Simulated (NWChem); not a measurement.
**Single-point calculation, with input and output: SiNH4F**

- system: SiNH4F
- method: TPSS/def2-SVP, RKS (NWChem 7.3.0)

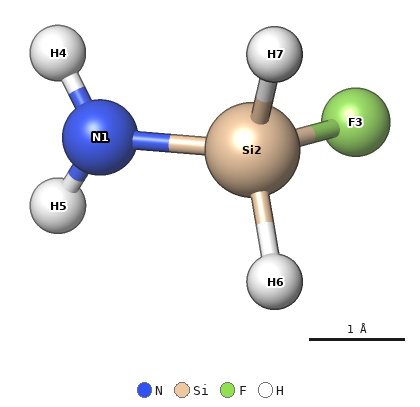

Figure 1. The input geometry (ball-and-stick view, seen at a tilt; atoms are numbered from 1 in the order of the input).

**Input**
```
start test
title "FH4NSi TPSS"
memory total 2200 mb
charge 0

geometry noautosym nocenter noautoz
 N       -0.770240       0.348690      -0.618690
 Si       0.522360      -0.106010       0.379910
 F        0.506360      -1.644210       0.836310
 H       -0.795340       0.114790      -1.597090
 H       -1.690940       0.523190      -0.251890
 H        0.447160       0.685890       1.627210
 H        1.780660       0.077690      -0.375790
end

basis spherical bse
 * library def2-SVP
end

dft
 xc xtpss03 ctpss03
 grid fine
 convergence energy 1e-08
 maxiter 100
 mulliken
 noprint "final vectors analysis"
end

task dft energy
```

Run as:
```bash
nwchem test.nw > test.out
```

**The program's output**
```
Northwest Computational Chemistry Package (NWChem) 7.3.0
             --------------------------------------------------------

           Job information
           ---------------

    nwchem branch   = 7.3.0
    use scalapack   = T
    input           = test.nw
    prefix          = test.
    data base       = ./test.db
    status          = startup
    nproc           =        1

           Memory information
           ------------------

    heap     =     72089596 doubles =      550.0 Mbytes
    stack    =     72089601 doubles =      550.0 Mbytes
    global   =    144179200 doubles =     1100.0 Mbytes (distinct from heap & stack)
    total    =    288358397 doubles =     2200.0 Mbytes
    verify   = yes
    hardfail = no

           Directory information
           ---------------------

  0 permanent = .
  0 scratch   = .

                                NWChem Input Module
                                -------------------

                                    FH4NSi TPSS
                                    -----------

 Scaling coordinates for geometry "geometry" by  1.889725989
 (inverse scale =  0.529177249)

                             Geometry "geometry" -> ""
                             -------------------------

 Output coordinates in angstroms (scale by  1.889725989 to convert to a.u.)

  No.       Tag          Charge          X              Y              Z
 ---- ---------------- ---------- -------------- -------------- --------------
    1 N                    7.0000    -0.77024000     0.34869000    -0.61869000
    2 Si                  14.0000     0.52236000    -0.10601000     0.37991000
    3 F                    9.0000     0.50636000    -1.64421000     0.83631000
    4 H                    1.0000    -0.79534000     0.11479000    -1.59709000
    5 H                    1.0000    -1.69094000     0.52319000    -0.25189000
    6 H                    1.0000     0.44716000     0.68589000     1.62721000
    7 H                    1.0000     1.78066000     0.07769000    -0.37579000

      Atomic Mass
      -----------

      N                 14.003070
      Si                27.976930
      F                 18.998400
      H                  1.007825

 Effective nuclear repulsion energy (a.u.)     118.5879552536

            Nuclear Dipole moment (a.u.)
            ----------------------------
        X                 Y               Z
 ---------------- ---------------- ----------------
    11.7543602106   -23.5075109966    14.9612252132

            XYZ format geometry
            -------------------
     7
 geometry
 N                    -0.77024000     0.34869000    -0.61869000
 Si                    0.52236000    -0.10601000     0.37991000
 F                     0.50636000    -1.64421000     0.83631000
 H                    -0.79534000     0.11479000    -1.59709000
 H                    -1.69094000     0.52319000    -0.25189000
 H                     0.44716000     0.68589000     1.62721000
 H                     1.78066000     0.07769000    -0.37579000

 ==============================================================================
                                internuclear distances
 ------------------------------------------------------------------------------
       center one      |      center two      | atomic units |  angstroms
 ------------------------------------------------------------------------------
    2 Si               |   1 N                |     3.20406  |     1.69551
    3 F                |   2 Si               |     3.03218  |     1.60456
    4 H                |   1 N                |     1.90160  |     1.00628
    5 H                |   1 N                |     1.90167  |     1.00632
    6 H                |   2 Si               |     2.79559  |     1.47936
    7 H                |   2 Si               |     2.79536  |     1.47924
 ------------------------------------------------------------------------------
                         number of included internuclear distances:          6
 ==============================================================================

 ==============================================================================
                                 internuclear angles
 ------------------------------------------------------------------------------
        center 1       |       center 2       |       center 3       |  degrees
 ------------------------------------------------------------------------------
    2 Si               |   1 N                |   4 H                |   121.96
    2 Si               |   1 N                |   5 H                |   121.96
    4 H                |   1 N                |   5 H                |   111.83
    1 N                |   2 Si               |   3 F                |   114.65
    1 N                |   2 Si               |   6 H                |   108.32
    1 N                |   2 Si               |   7 H                |   108.32
    3 F                |   2 Si               |   6 H                |   105.83
    3 F                |   2 Si               |   7 H                |   105.83
    6 H                |   2 Si               |   7 H                |   114.05
 ------------------------------------------------------------------------------
                            number of included internuclear angles:          9
 ==============================================================================

 Summary of "ao basis" -> "" (spherical)
 ------------------------------------------------------------------------------
       Tag                 Description            Shells   Functions and Types
 ---------------- ------------------------------  ------  ---------------------
 *                          def2-SVP                  on all atoms

                                 NWChem DFT Module
                                 -----------------

                                    FH4NSi TPSS

                      Basis "ao basis" -> "ao basis" (spherical)
                      -----
  [basis functions not shown]

 Summary of "ao basis" -> "ao basis" (spherical)
 ------------------------------------------------------------------------------
       Tag                 Description            Shells   Functions and Types
 ---------------- ------------------------------  ------  ---------------------
 N                          def2-SVP                 6       14   3s2p1d
 Si                         def2-SVP                 8       18   4s3p1d
 F                          def2-SVP                 6       14   3s2p1d
 H                          def2-SVP                 3        5   2s1p

 Summary of "ao basis" -> "ao basis" (spherical)
 ------------------------------------------------------------------------------
       Tag                 Description            Shells   Functions and Types
 ---------------- ------------------------------  ------  ---------------------
 N                          def2-SVP                 6       14   3s2p1d
 Si                         def2-SVP                 8       18   4s3p1d
 F                          def2-SVP                 6       14   3s2p1d
 H                          def2-SVP                 3        5   2s1p

  Caching 1-el integrals
  itol2e modified to match energy
  convergence criterion.
  tol_rho modified to match energy
  convergence criterion.

            General Information
            -------------------
          SCF calculation type: DFT
          Wavefunction type:  closed shell.
          No. of atoms     :     7
          No. of electrons :    34
           Alpha electrons :    17
            Beta electrons :    17
          Charge           :     0
          Spin multiplicity:     1
          Use of symmetry is: off; symmetry adaption is: off
          Maximum number of iterations: 100
          AO basis - number of functions:    66
                     number of shells:    32
          Convergence on energy requested:  1.00D-08
          Convergence on density requested:  1.00D-05
          Convergence on gradient requested:  5.00D-04

              XC Information
              --------------
                  TPSS metaGGA Exchange Functional  1.000
             TPSS03 metaGGA Correlation Functional  1.000

             Grid Information
             ----------------
          Grid used for XC integration:  fine
          Radial quadrature: Mura-Knowles
          Angular quadrature: Lebedev.
          Tag              B.-S. Rad. Rad. Pts. Rad. Cut. Ang. Pts.
          ---              ---------- --------- --------- ---------
          N                   0.65       70           8.0       590
          Si                  1.10      123           8.0       770
          F                   0.50       70          10.0       590
          H                   0.35       60          10.0       590
          Grid pruning is: on
          Number of quadrature shells:   503
          Spatial weights used:  Erf1

          Convergence Information
          -----------------------
          Convergence aids based upon iterative change in
          total energy or number of iterations.
          Levelshifting, if invoked, occurs when the
          HOMO/LUMO gap drops below (HL_TOL):  1.00D-02
          DIIS, if invoked, will attempt to extrapolate
          using up to (NFOCK): 10 stored Fock matrices.

                    Damping( 0%)  Levelshifting(0.5)       DIIS
                  --------------- ------------------- ---------------
          dE  on:    start            ASAP                start
          dE off:    2 iters        100 iters           100 iters

      Screening Tolerance Information
      -------------------------------
          Density screening/tol_rho:  1.00D-11
          AO Gaussian exp screening on grid/accAOfunc:  18
          CD Gaussian exp screening on grid/accCDfunc:  20
          XC Gaussian exp screening on grid/accXCfunc:  20
          Schwarz screening/accCoul:  1.00D-09

      Superposition of Atomic Density Guess
      -------------------------------------

 Sum of atomic energies:        -444.27235332

      Non-variational initial energy
      ------------------------------

 Total energy =    -445.266042
 1-e energy   =    -850.543204
 2-e energy   =     286.689206
 HOMO         =      -0.374700
 LUMO         =       0.076874

   Time after variat. SCF:      0.1

     ---------------------------------------------
      Total Density - Mulliken Population Analysis
     ---------------------------------------------

    Atom       Charge   Shell Charges
 -----------   ------   -------------------------------------------------------
    1 N    7     7.74   1.99  1.02  0.43  2.61  1.68  0.01
    2 Si  14    12.96   2.00  1.99  0.90  0.21  5.93  0.96  0.68  0.28
    3 F    9     9.57   1.99  1.15  0.78  3.53  2.13  0.00
    4 H    1     0.75   0.59  0.12  0.05
    5 H    1     0.75   0.59  0.12  0.05
    6 H    1     1.11   0.71  0.39  0.01
    7 H    1     1.11   0.71  0.39  0.01
   Time prior to 1st pass:      0.1

 Grid_pts file          = ./test.gridpts.0
 Record size in doubles =  12289        No. of grid_pts per rec  =   3070
 Max. records in memory =    140        Max. recs in file   = *********

           Memory utilization after 1st SCF pass:
           Heap Space remaining (MW):       36.81            36811572
          Stack Space remaining (MW):       72.09            72089052

   convergence    iter        energy       DeltaE   RMS-Dens  Diis-err    time
 ---------------- ----- ----------------- --------- --------- ---------  ------
 d= 0,ls=0.0,diis     1   -446.3344908789 -5.65D+02  2.01D-02  5.13D-01     0.7
 d= 0,ls=0.0,diis     2   -446.2611687296  7.33D-02  1.17D-02  1.49D+00     1.2
 d= 0,ls=0.0,diis     3   -446.3957438746 -1.35D-01  1.55D-03  1.71D-02     1.7
 d= 0,ls=0.0,diis     4   -446.3963259622 -5.82D-04  8.69D-04  7.57D-03     2.2
 d= 0,ls=0.0,diis     5   -446.3970848866 -7.59D-04  2.05D-04  4.39D-04     2.7
  Resetting Diis
 d= 0,ls=0.0,diis     6   -446.3971337128 -4.88D-05  3.43D-05  3.37D-06     3.2
 d= 0,ls=0.0,diis     7   -446.3971341558 -4.43D-07  1.24D-05  2.22D-07     3.7
 d= 0,ls=0.0,diis     8   -446.3971341615 -5.63D-09  6.05D-06  2.07D-07     4.3

         Total DFT energy =     -446.397134161460
      One electron energy =     -853.285088252556
           Coulomb energy =      328.222782363606
    Exchange-Corr. energy =      -39.922783526158
 Nuclear repulsion energy =      118.587955253647

 Numeric. integr. density =       34.000000302179

     Total iterative time =      4.2s

     ---------------------------------------------
      Total Density - Mulliken Population Analysis
     ---------------------------------------------

    Atom       Charge   Shell Charges
 -----------   ------   -------------------------------------------------------
    1 N    7     7.36   1.99  0.98  0.42  2.49  1.49  0.01
    2 Si  14    13.32   2.00  1.98  0.97  0.11  5.93  1.22  0.71  0.40
    3 F    9     9.32   1.99  1.13  0.79  3.35  2.05  0.00
    4 H    1     0.87   0.72  0.11  0.04
    5 H    1     0.87   0.72  0.11  0.04
    6 H    1     1.13   0.76  0.35  0.01
    7 H    1     1.13   0.76  0.35  0.01

     -------------------------------------------
      Total Density - Lowdin Population Analysis
     -------------------------------------------

    Atom       Charge   Shell Charges
 -----------   ------   -------------------------------------------------------
    1 N    7     7.20   1.97  0.70  0.43  2.27  1.81  0.02
    2 Si  14    13.50   2.00  1.93  0.61  0.31  5.81  1.24  0.96  0.63
    3 F    9     9.20   1.98  1.02  0.76  3.22  2.22  0.01
    4 H    1     0.93   0.60  0.21  0.13
    5 H    1     0.93   0.60  0.21  0.13
    6 H    1     1.12   0.67  0.43  0.02
    7 H    1     1.12   0.67  0.43  0.02

 center of mass
 --------------
 x =   0.38334935 y =  -0.81123820 z =   0.50147217

 moments of inertia (a.u.)
 ------------------
         234.689563538112          57.141143683714         -66.204293121050
          57.141143683714         173.577938411835          78.877968738706
         -66.204293121050          78.877968738706         240.047230414336

     Multipole analysis of the density
     ---------------------------------

     L   x y z        total         alpha         beta         nuclear
     -   - - -        -----         -----         ----         -------
     0   0 0 0      0.000000    -17.000000    -17.000000     34.000000

     1   1 0 0     -0.535774     -6.145067     -6.145067     11.754360
     1   0 1 0      0.376004     11.941757     11.941757    -23.507511
     1   0 0 1     -0.470975     -7.716100     -7.716100     14.961225

     2   2 0 0    -17.064701    -39.141866    -39.141866     61.219031
     2   1 1 0      0.119516     19.127952     19.127952    -38.136388
     2   1 0 1      0.418757    -20.645584    -20.645584     41.709925
     2   0 2 0    -21.607628    -57.410936    -57.410936     93.214245
     2   0 1 1      1.251133     25.047726     25.047726    -48.844319
     2   0 0 2    -17.849824    -38.204049    -38.204049     58.558273

 Task  times  cpu:        4.3s     wall:        4.3s
 Total times  cpu:        4.3s     wall:        4.3s
```

**Key numbers**

```json
{"quantity": "outcome", "value": "converged"}
{"quantity": "total energy", "value": "−446.397134 hartree"}
{"quantity": "basis functions", "value": "66"}
{"quantity": "dipole moment", "value": "2.05 D"}
{"quantity": "hardware", "value": "1 thread of AMD EPYC (Zen 5), 16 GiB of memory available, shared host"}
{"quantity": "wall time", "value": "4.8 s"}
{"quantity": "peak memory", "value": "0.11 GiB"}
```
